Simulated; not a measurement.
## Run report: CH5AlBCl, geometry relaxation

CH5AlBCl, SMILES [BH2][Al]([CH3])[Cl], computed with RKS LDA/cc-pVDZ.

It belongs to a series of runs on one base structure; here: end point B relaxed.

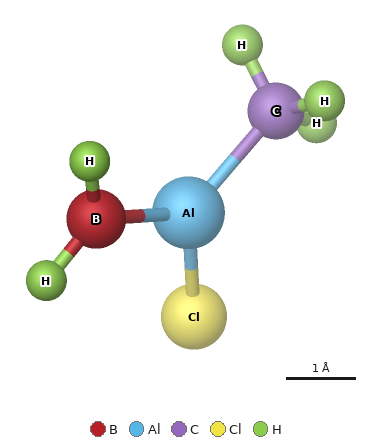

The structure as given in the input (ball-and-stick view, seen at a tilt). Sticks mark near contacts. Bond lengths as drawn: Al–B 2.09 Å, Al–C 2.00 Å, Al–Cl 2.05 Å, B–H 1.18 Å and C–H 1.10 Å.

Input file
```yaml
crystal:
  periodic: [false, false, false]
  atoms:
    - { symbol: B, position_ang: [-0.71444, 1.78508, -0.74802] }
    - { symbol: Al, position_ang: [-0.15456, -0.22135, -0.59961] }
    - { symbol: C, position_ang: [-0.32335, -1.579, -2.06078] }
    - { symbol: Cl, position_ang: [0.63674, -0.93403, 1.14717] }
    - { symbol: H, position_ang: [-1.17719, 2.25473, -1.72387] }
    - { symbol: H, position_ang: [-0.59055, 2.54156, 0.14346] }
    - { symbol: H, position_ang: [0.25752, -1.32626, -2.95485] }
    - { symbol: H, position_ang: [0.02232, -2.56807, -1.73712] }
    - { symbol: H, position_ang: [-1.35338, -1.71012, -2.41142] }
basis:
  gaussian: { orbitals: cc-pVDZ }
hamiltonian:
  xc: lda
relax:
  f_tol: 0.015
  max_steps: 40
output:
  orbitals: {}
```

Hardware: 1 thread of Intel Xeon (Granite Rapids), 128 GiB of memory available, shared host.

Run as:
```bash
dft run input.yaml --threads 1 --pin off --max-ram 2048MiB --backend cpu --events-out ev --progress --plain --runs-dir out
```

Log
```
The last accepted step is kept in [file] (removed where the run ends without a failure and the disk answers)
Engine: dft, x86_64-unknown-linux-gnu
Functional definition: SPW92
  exchange = slater_x
  correlation = pw_c
1141 factors; their error is unknown
mean field evaluation 1: about -20816.5693 eV, gradient 6.1e1 eV
mean field evaluation 2: about -20785.8617 eV, gradient 9.1e1 eV
mean field evaluation 4: about -20826.2739 eV, gradient 7.4e0 eV
mean field evaluation 8: about -20826.4679 eV, gradient 2.4e-1 eV
mean field evaluation 16: about -20826.4074 eV, gradient 9.4e-5 eV
mean field -20826.40740119 eV, -765.3563553479 hartree, gradient 2.3e-5 eV, S^2 0.000000; 0 other end points of the search recorded, 0 dependent functions left out
the calculation of the forces begins
reference -20826.40743870 eV, -765.3563567263 hartree; 23, 23 occupied and 66, 66 virtual orbitals, 1141 factors
relax step   1: F+E_penalty+E_count = -20826.40740119 eV  Δ(F+E_penalty+E_count) = +0.000e0 eV  max|allowed force component| = 2.035e0 eV/Å  Δτ_max = 0.0000 Å  (26 SCF iters, accepted)
these checks for a lower state are left out or cut short: starts, cluster_reference, orbital_swaps, neighbouring_geometries, increment
1141 factors; their error is unknown
mean field -20826.58542203 eV, -765.3628974928 hartree, gradient 6.0e-6 eV, S^2 0.000000; 0 other end points of the search recorded, 0 dependent functions left out
the calculation of the forces begins
reference -20826.58545975 eV, -765.3628988791 hartree; 23, 23 occupied and 66, 66 virtual orbitals, 1141 factors
relax step   2: F+E_penalty+E_count = -20826.58542203 eV  Δ(F+E_penalty+E_count) = -1.780e-1 eV  max|allowed force component| = 3.154e-1 eV/Å  Δτ_max = 0.0593 Å  (27 SCF iters, accepted)
these checks for a lower state are left out or cut short: starts, cluster_reference, orbital_swaps, neighbouring_geometries, increment
1141 factors; their error is unknown
mean field evaluation 32: about -20826.5955 eV, gradient 2.4e-5 eV
mean field -20826.59548256 eV, -765.3632672105 hartree, gradient 2.4e-5 eV, S^2 0.000000; 0 other end points of the search recorded, 0 dependent functions left out
the calculation of the forces begins
reference -20826.59552032 eV, -765.3632685981 hartree; 23, 23 occupied and 66, 66 virtual orbitals, 1141 factors
relax step   3: F+E_penalty+E_count = -20826.59548256 eV  Δ(F+E_penalty+E_count) = -1.006e-2 eV  max|allowed force component| = 4.223e-2 eV/Å  Δτ_max = 0.0207 Å  (27 SCF iters, accepted)
these checks for a lower state are left out or cut short: starts, cluster_reference, orbital_swaps, neighbouring_geometries, increment
1141 factors; their error is unknown
mean field -20826.59587083 eV, -765.3632814794 hartree, gradient 2.3e-5 eV, S^2 0.000000; 0 other end points of the search recorded, 0 dependent functions left out
the calculation of the forces begins
reference -20826.59590861 eV, -765.3632828678 hartree; 23, 23 occupied and 66, 66 virtual orbitals, 1141 factors
relax step   4: F+E_penalty+E_count = -20826.59587083 eV  Δ(F+E_penalty+E_count) = -3.883e-4 eV  max|allowed force component| = 1.760e-2 eV/Å  Δτ_max = 0.0122 Å  (27 SCF iters, accepted)
these checks for a lower state are left out or cut short: starts, cluster_reference, orbital_swaps, neighbouring_geometries, increment
1141 factors; their error is unknown
mean field -20826.59598715 eV, -765.3632857541 hartree, gradient 2.4e-5 eV, S^2 0.000000; 0 other end points of the search recorded, 0 dependent functions left out
the calculation of the forces begins
reference -20826.59602494 eV, -765.3632871428 hartree; 23, 23 occupied and 66, 66 virtual orbitals, 1141 factors
relax step   5: F+E_penalty+E_count = -20826.59598715 eV  Δ(F+E_penalty+E_count) = -1.163e-4 eV  max|allowed force component| = 2.749e-2 eV/Å  Δτ_max = 0.0188 Å  (27 SCF iters, accepted)
these checks for a lower state are left out or cut short: starts, cluster_reference, orbital_swaps, neighbouring_geometries, increment
1141 factors; their error is unknown
mean field -20826.59587409 eV, -765.3632815991 hartree, gradient 2.4e-5 eV, S^2 0.000000; 0 other end points of the search recorded, 0 dependent functions left out
the calculation of the forces begins
reference -20826.59591187 eV, -765.3632829876 hartree; 23, 23 occupied and 66, 66 virtual orbitals, 1141 factors
relax step   6: F+E_penalty+E_count = -20826.59587409 eV  Δ(F+E_penalty+E_count) = +1.131e-4 eV  max|allowed force component| = 3.790e-2 eV/Å  Δτ_max = 0.0128 Å  (27 SCF iters, rejected (line search))
these checks for a lower state are left out or cut short: starts, cluster_reference, orbital_swaps, neighbouring_geometries, increment
1141 factors; their error is unknown
mean field -20826.59617043 eV, -765.3632924893 hartree, gradient 9.1e-6 eV, S^2 0.000000; 0 other end points of the search recorded, 0 dependent functions left out
the calculation of the forces begins
reference -20826.59620821 eV, -765.3632938778 hartree; 23, 23 occupied and 66, 66 virtual orbitals, 1141 factors
relax step   7: F+E_penalty+E_count = -20826.59617043 eV  Δ(F+E_penalty+E_count) = -1.833e-4 eV  max|allowed force component| = 6.982e-3 eV/Å  Δτ_max = 0.0064 Å  (22 SCF iters, accepted)
1141 factors; their error is unknown
mean field evaluation 64: about -20823.2865 eV, gradient 2.9e1 eV
```

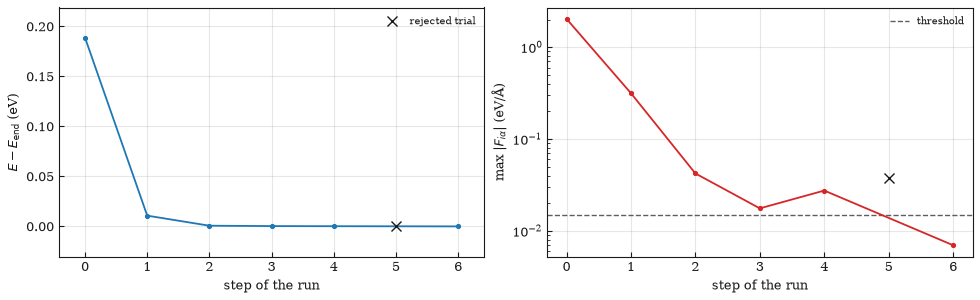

Progress of the relaxation, step by step (the first geometry is step 0 here and step 1 in the log).

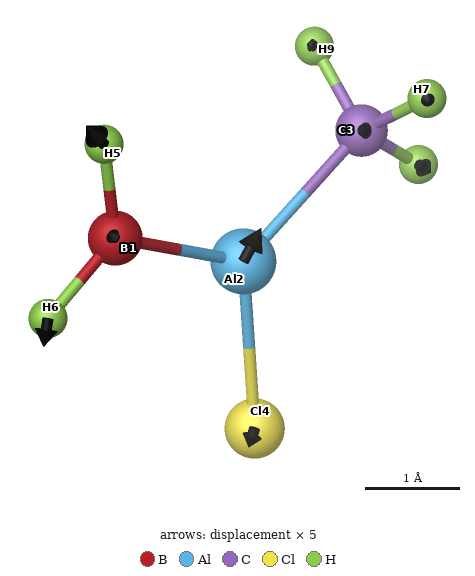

The starting structure with the displacements as black arrows, magnified 5 times (ball-and-stick view, seen at a tilt). The two geometries are laid on each other by the best rigid fit. The atom that moves furthest after the best rigid fit is Al2 (0.083 Å). Largest moves by element: Al 0.083 Å, H 0.077 Å, Cl 0.045 Å, C 0.032 Å, B 0.026 Å. Distances before and after: Al2–Cl4 2.046 → 2.144 Å, Al2–C3 2.002 → 1.945 Å, B1–Al2 2.088 → 2.139 Å, B1–H5 1.178 → 1.223 Å. Among the angles that change: B1–Al2–Cl4 119.9° → 116.0°, B1–Al2–C3 125.3° → 128.6°, Al2–C3–H7 113.2° → 110.5°. Over 6 geometry steps the energy falls by 0.189 eV. Largest force component: 2 eV/Å at the start, 0.007 eV/Å at the end. The line search rejected the trial step at point 5 (counted from 0) and went back. (Atoms are counted from 1 in the order of the input.)

```
mean field -20826.59617043 eV, -765.3632924893 hartree, gradient 1.1e-5 eV, S^2 0.000000; 1 other end points of the search recorded, 0 dependent functions left out
the calculation of the forces begins
reference -20826.59620821 eV, -765.3632938778 hartree; 23, 23 occupied and 66, 66 virtual orbitals, 1141 factors
Total energy: -20826.59620821 eV, -765.3632938778 hartree
Atom 0 at    -0.723785     1.807338    -0.757350 Å, force     0.006982     0.005946    -0.003689 eV/Å
Atom 1 at    -0.173989    -0.258394    -0.671017 Å, force     0.000819     0.000804     0.005616 eV/Å
Atom 2 at    -0.316112    -1.609961    -2.061781 Å, force    -0.000972    -0.003994    -0.005772 eV/Å
Atom 3 at     0.646879    -0.934309     1.191179 Å, force    -0.003548     0.001826    -0.005071 eV/Å
Atom 4 at    -1.209564     2.315398    -1.758253 Å, force    -0.002330    -0.003920     0.005537 eV/Å
Atom 5 at    -0.562611     2.548931     0.199034 Å, force    -0.002256    -0.000793     0.000378 eV/Å
Atom 6 at     0.272846    -1.310284    -2.958961 Å, force     0.000594    -0.000598     0.000291 eV/Å
Atom 7 at     0.041195    -2.605529    -1.724148 Å, force    -0.000213     0.001635     0.001617 eV/Å
Atom 8 at    -1.371749    -1.710649    -2.403741 Å, force     0.000924    -0.000906     0.001092 eV/Å
Dipole moment:    -0.163276     0.086491    -0.404272 e Å
```

Trajectory as extended XYZ (Å, eV, eV/Å), 7 frames, from step=1 to step=7
```
9
Properties=species:S:1:pos:R:3:forces:R:3 step=1 energy=-20826.40740
B    -0.7144    1.7851   -0.7480    0.1725  -0.5174   0.1124
Al   -0.1546   -0.2213   -0.5996   -0.5996  -0.4470  -2.0347
C    -0.3234   -1.5790   -2.0608    0.1626   0.4860   0.8522
Cl    0.6367   -0.9340    1.1472    0.6300  -0.5271   1.4192
H    -1.1772    2.2547   -1.7239   -0.4313   0.3564  -0.9639
H    -0.5906    2.5416    0.1435    0.1412   0.7013   0.9026
H     0.2575   -1.3263   -2.9548    0.3603   0.3107  -0.4439
H     0.0223   -2.5681   -1.7371    0.1930  -0.4360   0.2615
H    -1.3534   -1.7101   -2.4114   -0.6287   0.0732  -0.1053
9
Properties=species:S:1:pos:R:3:forces:R:3 step=2 energy=-20826.58542
B    -0.7188    1.8032   -0.7501    0.0497  -0.1573   0.0395
Al   -0.1637   -0.2474   -0.6431   -0.0341  -0.2919  -0.3154
C    -0.3206   -1.5970   -2.0648    0.0627   0.1546   0.3053
Cl    0.6599   -0.9595    1.1955    0.0308  -0.0125   0.0801
H    -1.1943    2.2706   -1.7589   -0.1240   0.1152  -0.2715
H    -0.5873    2.5715    0.1727    0.0464   0.1583   0.2392
H     0.2699   -1.3061   -2.9584    0.0665   0.0739  -0.0976
H     0.0303   -2.5944   -1.7331    0.0333  -0.0656   0.0512
H    -1.3723   -1.6985   -2.4048   -0.1312   0.0252  -0.0309
9
Properties=species:S:1:pos:R:3:forces:R:3 step=3 energy=-20826.59548
B    -0.7217    1.8047   -0.7534    0.0058  -0.0150  -0.0191
Al   -0.1666   -0.2592   -0.6598   -0.0108  -0.0135  -0.0259
C    -0.3182   -1.6019   -2.0607    0.0123   0.0105   0.0422
Cl    0.6572   -0.9575    1.1904    0.0074   0.0031   0.0217
H    -1.2017    2.2841   -1.7710   -0.0064   0.0202   0.0059
H    -0.5791    2.5668    0.1889    0.0011  -0.0030   0.0082
H     0.2736   -1.2995   -2.9548   -0.0076  -0.0057  -0.0103
H     0.0350   -2.6000   -1.7254   -0.0042   0.0061  -0.0096
H    -1.3754   -1.6949   -2.3992    0.0023  -0.0027  -0.0130
9
Properties=species:S:1:pos:R:3:forces:R:3 step=4 energy=-20826.59587
B    -0.7202    1.8049   -0.7570   -0.0176  -0.0007  -0.0039
Al   -0.1680   -0.2605   -0.6621    0.0034   0.0085  -0.0094
C    -0.3177   -1.6038   -2.0603    0.0030  -0.0060   0.0113
Cl    0.6560   -0.9503    1.1930   -0.0035   0.0070  -0.0008
H    -1.2049    2.2954   -1.7679    0.0098   0.0009   0.0133
H    -0.5765    2.5593    0.1921    0.0068  -0.0055  -0.0020
H     0.2729   -1.3026   -2.9559   -0.0023  -0.0017   0.0003
H     0.0357   -2.6018   -1.7256   -0.0024  -0.0004  -0.0063
H    -1.3742   -1.6981   -2.4012    0.0028  -0.0023  -0.0026
9
Properties=species:S:1:pos:R:3:forces:R:3 step=5 energy=-20826.59599
B    -0.7262    1.8048   -0.7566    0.0268   0.0275  -0.0148
Al   -0.1718   -0.2601   -0.6686   -0.0123   0.0115   0.0207
C    -0.3167   -1.6087   -2.0609    0.0004  -0.0114  -0.0232
Cl    0.6503   -0.9355    1.1940   -0.0058   0.0045  -0.0174
H    -1.2047    2.3132   -1.7618   -0.0038  -0.0166   0.0198
H    -0.5666    2.5505    0.1976   -0.0109  -0.0135  -0.0028
H     0.2709   -1.3079   -2.9588    0.0034  -0.0001   0.0058
H     0.0402   -2.6054   -1.7266    0.0016  -0.0032   0.0030
H    -1.3724   -1.7082   -2.4034    0.0006   0.0014   0.0089
9
Properties=species:S:1:pos:R:3:forces:R:3 step=6 energy=-20826.59587 accepted=F
B    -0.7245    1.8114   -0.7547   -0.0097  -0.0086  -0.0193
Al   -0.1830   -0.2572   -0.6740    0.0379  -0.0047   0.0230
C    -0.3151   -1.6134   -2.0607   -0.0277   0.0030  -0.0309
Cl    0.6481   -0.9311    1.1843   -0.0054   0.0013   0.0069
H    -1.2072    2.3209   -1.7564    0.0001   0.0048   0.0091
H    -0.5619    2.5506    0.2032    0.0000  -0.0039  -0.0016
H     0.2745   -1.3134   -2.9575   -0.0002   0.0015   0.0017
H     0.0420   -2.6095   -1.7243    0.0043   0.0114   0.0174
H    -1.3699   -1.7157   -2.4050    0.0007  -0.0047  -0.0063
9
Properties=species:S:1:pos:R:3:forces:R:3 step=7 energy=-20826.59617
B    -0.7238    1.8073   -0.7573    0.0070   0.0059  -0.0037
Al   -0.1740   -0.2584   -0.6710    0.0008   0.0008   0.0056
C    -0.3161   -1.6100   -2.0618   -0.0010  -0.0040  -0.0058
Cl    0.6469   -0.9343    1.1912   -0.0035   0.0018  -0.0051
H    -1.2096    2.3154   -1.7583   -0.0023  -0.0039   0.0055
H    -0.5626    2.5489    0.1990   -0.0023  -0.0008   0.0004
H     0.2728   -1.3103   -2.9590    0.0006  -0.0006   0.0003
H     0.0412   -2.6055   -1.7241   -0.0002   0.0016   0.0016
H    -1.3717   -1.7106   -2.4037    0.0009  -0.0009   0.0011
```

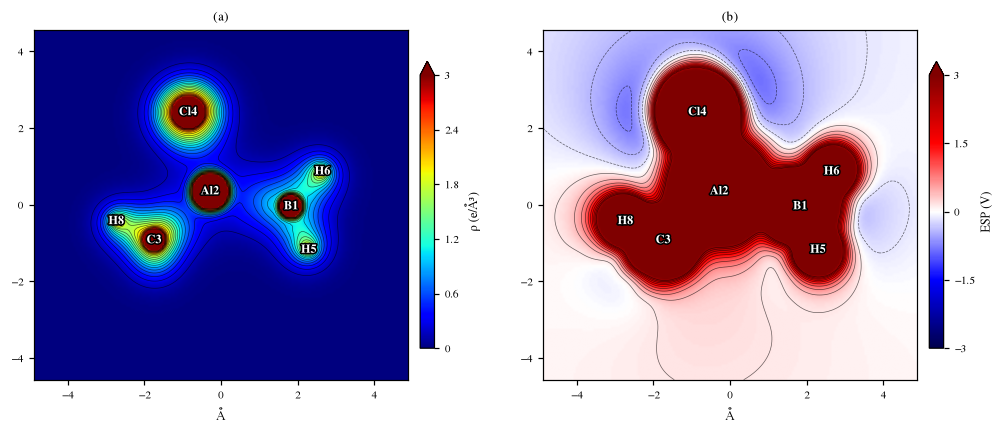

(a) electron density; (b) molecular electrostatic potential on the plane of atoms H5, B1 and H6. The section cuts through B, Al, C, Cl and H sites. Al–B (2.14 Å): ρ is about 0.56 e/Å³ halfway. Al–Cl (2.14 Å): ρ is about 0.64 e/Å³ halfway. B–H (1.22 Å): ρ at the midpoint is about 1.2 e/Å³.

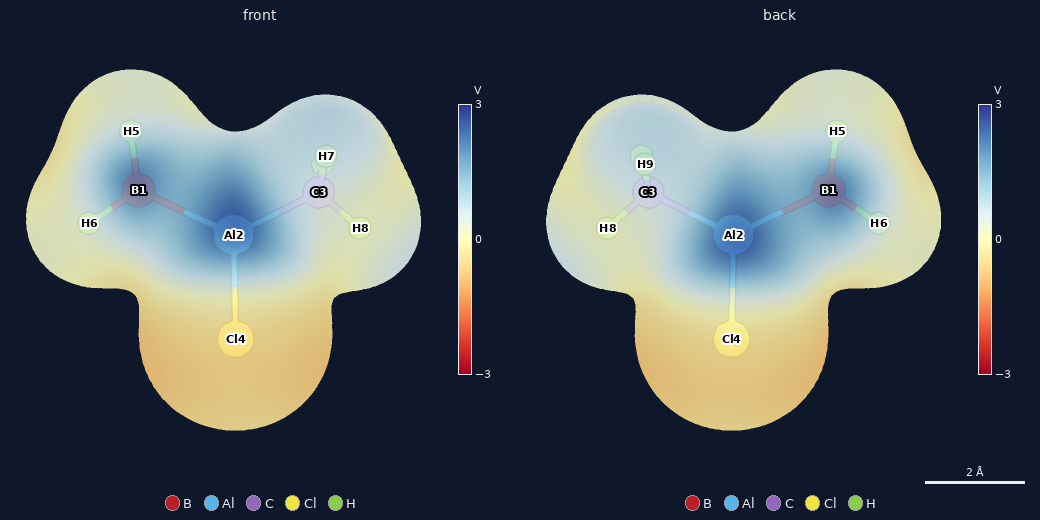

The electrostatic potential painted on the density surface at 0.002 e/bohr³, seen face on and from behind; red is negative and blue positive. A positive charge is drawn to the negative regions and a negative charge to the positive ones.

Summary

| quantity | value |
| --- | --- |
| outcome | converged |
| total energy | −20826.5962 eV |
| mean-field energy | −20826.5962 eV |
| largest force (length of the vector) at the end | 0.010 eV/Å |
| wall time | 11 s |
| peak memory | 0.16 GiB |
